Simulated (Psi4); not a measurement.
Run report: CuHO, single-point calculation

The run: single-point calculation of CuHO, SMILES [Cu]O. Method and program: MP2/def2-TZVP, RHF (Psi4 1.11).

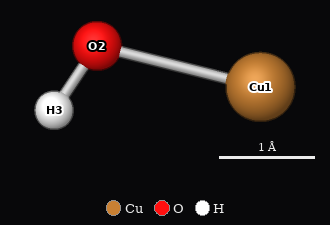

*The input geometry (ball-and-stick view, seen at a tilt; atoms are numbered from 1 in the order of the input). Sticks mark near contacts.*

Bond lengths as drawn: Cu–O 1.78 Å and H–O 0.82 Å.

Input file (calc.in)
```
memory 1600 mb

molecule {
  Cu
  O 1 1.784997
  H 2 0.8173 1 108.95939
  symmetry c1
}

set num_frozen_docc 6

result, w = energy('mp2/def2-TZVP', return_wfn=True)
```

Launch command:
```bash
psi4 calc.in calc.out -n 1
```

The program's output
```
Psi4 1.11 release

    SCF Algorithm Type (re)set to DF.

   => Loading Basis Set <=

    Name: DEF2-TZVP
    Role: ORBITAL
    Keyword: BASIS

         ---------------------------------------------------------
                                   SCF
                              RHF Reference
                        1 Threads,   1525 MiB Core
         ---------------------------------------------------------

  ==> Geometry <==

    Molecular point group: c1
    Full point group: Cs

    Geometry (in Angstrom), charge = 0, multiplicity = 1:

       Center              X                  Y                   Z               Mass
    ------------   -----------------  -----------------  -----------------  -----------------
         CU          -0.009745857591     0.383042172797     0.000000000000    62.929597720000
         O           -0.009745857591    -1.401954827203     0.000000000000    15.994914619570
         H            0.763214876686    -1.667493888861     0.000000000000     1.007825032230

  Running in c1 symmetry.

  Rotational constants: A =     30.36126  B =      0.38742  C =      0.38254 [cm^-1]
  Rotational constants: A = 910207.76048  B =  11614.60670  C =  11468.26713 [MHz]
  Nuclear repulsion =   80.961031845719504

  Charge       = 0
  Multiplicity = 1
  Electrons    = 38
  Nalpha       = 19
  Nbeta        = 19

  ==> Algorithm <==

  SCF Algorithm Type is DF.
  DIIS enabled.
  MOM disabled.
  Fractional occupation disabled.
  Guess Type is SAD.
  Energy threshold   = 1.00e-08
  Density threshold  = 1.00e-08
  Integral threshold = 1.00e-12

  ==> Primary Basis <==

  Basis Set: DEF2-TZVP
    Blend: DEF2-TZVP
    Number of shells: 30
    Number of basis functions: 82
    Number of Cartesian functions: 94
    Spherical Harmonics?: true
    Max angular momentum: 3

   => Loading Basis Set <=

    Name: (DEF2-TZVP AUX)
    Role: JKFIT
    Keyword: DF_BASIS_SCF

  ==> Integral Setup <==

  DFHelper Memory: AOs need 0.021 GiB; user supplied 1.118 GiB.
  SCF_SUBTYPE=INCORE selected. In-core MEM_DF algorithm will be used.
  Using in-core AOs.

  ==> MemDFJK: Density-Fitted J/K Matrices <==

    J tasked:                   Yes
    K tasked:                   Yes
    wK tasked:                   No
    Memory [MiB]:              1144
    Algorithm:                 Core
    Schwarz Cutoff:           1E-12
    Mask sparsity (%):       0.4164
    Fitting Condition:        1E-10

   => Auxiliary Basis Set <=

  Basis Set: (DEF2-TZVP AUX)
    Blend: DEF2-UNIVERSAL-JKFIT
    Number of shells: 89
    Number of basis functions: 359
    Number of Cartesian functions: 490
    Spherical Harmonics?: true
    Max angular momentum: 6

  Minimum eigenvalue in the overlap matrix is 4.9418799519E-03.
  Reciprocal condition number of the overlap matrix is 9.4940652850E-04.
    Using symmetric orthogonalization.

  ==> Pre-Iterations <==

  SCF Guess: Superposition of Atomic Densities via on-the-fly atomic UHF (no occupation information).

   -------------------------
    Irrep   Nso     Nmo
   -------------------------
     A         82      82
   -------------------------
    Total      82      82
   -------------------------

  ==> Iterations <==

                           Total Energy        Delta E     RMS |[F,P]|

   @DF-RHF iter SAD: -1710.65625367053781   -1.71066e+03   0.00000e+00
   @DF-RHF iter   1: -1712.16558676842760   -1.50933e+00   4.49607e-02 ADIIS/DIIS
   @DF-RHF iter   2: -1680.21348850448157    3.19521e+01   9.78600e-02 ADIIS/DIIS
   @DF-RHF iter   3: -1713.27662853560582   -3.30631e+01   3.43128e-02 ADIIS/DIIS
   @DF-RHF iter   4: -1714.35609073206865   -1.07946e+00   2.25657e-03 ADIIS/DIIS
   @DF-RHF iter   5: -1714.36274034360849   -6.64961e-03   2.75362e-04 ADIIS/DIIS
   @DF-RHF iter   6: -1714.36314015919288   -3.99816e-04   1.96704e-04 ADIIS/DIIS
   @DF-RHF iter   7: -1714.36329946213755   -1.59303e-04   1.03955e-04 ADIIS/DIIS
   @DF-RHF iter   8: -1714.36337509059831   -7.56285e-05   3.30176e-05 DIIS
   @DF-RHF iter   9: -1714.36340618677218   -3.10962e-05   1.26576e-05 DIIS
   @DF-RHF iter  10: -1714.36341071448282   -4.52771e-06   6.73133e-06 DIIS
   @DF-RHF iter  11: -1714.36341110313515   -3.88652e-07   8.44513e-07 DIIS
   @DF-RHF iter  12: -1714.36341111367597   -1.05408e-08   2.93647e-07 DIIS
   @DF-RHF iter  13: -1714.36341111495699   -1.28102e-09   6.64424e-08 DIIS
   @DF-RHF iter  14: -1714.36341111501315   -5.61613e-11   3.05851e-08 DIIS
   @DF-RHF iter  15: -1714.36341111502497   -1.18234e-11   1.17011e-08 DIIS
   @DF-RHF iter  16: -1714.36341111502770   -2.72848e-12   3.91768e-09 DIIS
  Energy and wave function converged.

  ==> Post-Iterations <==

    Orbital Energies [Eh]
    ---------------------

    Doubly Occupied:

       1A   -328.810258     2A    -40.841270     3A    -35.641383
       4A    -35.640973     5A    -35.637389     6A    -20.428951
       7A     -5.034326     8A     -3.348521     9A     -3.346417
      10A     -3.345773    11A     -1.242905    12A     -0.604815
      13A     -0.527406    14A     -0.523003    15A     -0.511866
      16A     -0.511831    17A     -0.478967    18A     -0.383773
      19A     -0.378838

    Virtual:

      20A      0.008545    21A      0.174932    22A      0.209359
      23A      0.221338    24A      0.228312    25A      0.255652
      26A      0.260268    27A      0.263752    28A      0.328468
      29A      0.328961    30A      0.566848    31A      0.717017
      32A      0.761889    33A      0.769392    34A      0.871502
      35A      0.966162    36A      1.086654    37A      1.088846
      38A      1.094509    39A      1.105284    40A      1.317316
      41A      1.660652    42A      1.798756    43A      1.863608
      44A      2.009064    45A      2.046009    46A      2.459974
      47A      2.483037    48A      2.521324    49A      2.608994
      50A      2.693620    51A      2.759027    52A      3.176705
      53A      3.258016    54A      3.296950    55A      3.506771
      56A      3.588172    57A      4.205966    58A      4.206546
      59A      4.221364    60A      4.228688    61A      4.273626
      62A      4.570602    63A      5.657977    64A      5.676262
      65A      5.700822    66A      5.807213    67A      6.114551
      68A      6.126386    69A      6.322716    70A      6.322823
      71A      6.323745    72A      6.323807    73A      6.324703
      74A      6.329357    75A      6.410500    76A      6.956024
      77A      7.018592    78A      7.057091    79A      7.138766
      80A      7.403417    81A      7.930033    82A     44.910623

    Final Occupation by Irrep:
              A
    DOCC [    19 ]
    NA   [    19 ]
    NB   [    19 ]

  @DF-RHF Final Energy: -1714.36341111502770

   => Energetics <=

    Nuclear Repulsion Energy =             80.9610318457195035
    One-Electron Energy =               -2556.1715550957405867
    Two-Electron Energy =                 760.8471121349934947
    Total Energy =                      -1714.3634111150277022

Computation Completed

Properties will be evaluated at   0.000000,   0.000000,   0.000000 [a0]

Properties computed using the SCF density matrix

 Multipole Moments:

 ------------------------------------------------------------------------------------
     Multipole            Electronic (a.u.)      Nuclear  (a.u.)        Total (a.u.)
 ------------------------------------------------------------------------------------

 L = 1.  Multiply by 2.5417464519 to convert [e a0] to [Debye]
 Dipole X            :         -0.2942131            0.7608380            0.4666249
 Dipole Y            :          5.5221349           -3.3540928            2.1680420
 Dipole Z            :         -0.0000000            0.0000000           -0.0000000
 Magnitude           :                                                    2.2176891

 ------------------------------------------------------------------------------------

	total time  =          2 seconds =       0.03 minutes

  //>>>>>>>>>>>>>>>>>>>>>>>>>>>>>>>>>>>//
  //               DFMP2               //
  //<<<<<<<<<<<<<<<<<<<<<<<<<<<<<<<<<<<//

   => Loading Basis Set <=

    Name: (DEF2-TZVP AUX)
    Role: RIFIT
    Keyword: DF_BASIS_MP2

	 --------------------------------------------------------
	                          DF-MP2
	      2nd-Order Density-Fitted Moller-Plesset Theory
	              RMP2 Wavefunction,   1 Threads

	 --------------------------------------------------------

   => Auxiliary Basis Set <=

  Basis Set: (DEF2-TZVP AUX)
    Blend: DEF2-TZVP-RI
    Number of shells: 67
    Number of basis functions: 273
    Number of Cartesian functions: 369
    Spherical Harmonics?: true
    Max angular momentum: 5

	 --------------------------------------------------------
	                 NBF =    82, NAUX =   273
	 --------------------------------------------------------
	   CLASS    FOCC     OCC    AOCC    AVIR     VIR    FVIR
	   PAIRS       6      19      13      63      63       0
	 --------------------------------------------------------

	-----------------------------------------------------------
	 ==================> DF-MP2 Energies <====================
	-----------------------------------------------------------
	 Reference Energy          =   -1714.3634111150277022 [Eh]
	 Singles Energy            =      -0.0000000000000000 [Eh]
	 Same-Spin Energy          =      -0.3088418000172972 [Eh]
	 Opposite-Spin Energy      =      -0.6276946675734258 [Eh]
	 Correlation Energy        =      -0.9365364675907231 [Eh]
	 Total Energy              =   -1715.2999475826184153 [Eh]
	-----------------------------------------------------------
	 ================> DF-SCS-MP2 Energies <==================
	-----------------------------------------------------------
	 SCS Same-Spin Scale       =       0.3333333333333333 [-]
	 SCS Opposite-Spin Scale   =       1.2000000000000000 [-]
	 SCS Same-Spin Energy      =      -0.1029472666724324 [Eh]
	 SCS Opposite-Spin Energy  =      -0.7532336010881110 [Eh]
	 SCS Correlation Energy    =      -0.8561808677605434 [Eh]
	 SCS Total Energy          =   -1715.2195919827881880 [Eh]
	-----------------------------------------------------------

	total time  =          0 seconds =       0.00 minutes

    Psi4 run time: 0:00:01.63
```

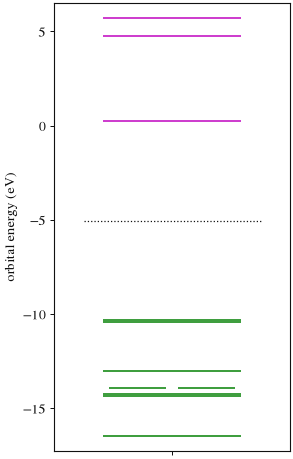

*Orbital energies near the frontier (SCF reference); the dotted line parts filled from empty levels, and levels within 0.02 eV of each other stand side by side.*

Highest filled −10.31 eV, lowest empty 0.23 eV, 10.54 eV apart.

Key numbers

```csv
quantity,value
outcome,converged
total energy,−1715.299948 hartree
SCF energy,−1714.363411 hartree
MP2 energy,−1715.299948 hartree
correlation energy,−0.936536 hartree
basis functions,82
HOMO of the SCF reference,−10.31 eV
LUMO of the SCF reference,0.23 eV
hardware,"1 thread of Intel Xeon @ 2.50GHz (Skylake/Cascade Lake), 96 GiB of memory available, shared host"
wall time,3 s
peak memory,0.24 GiB
```
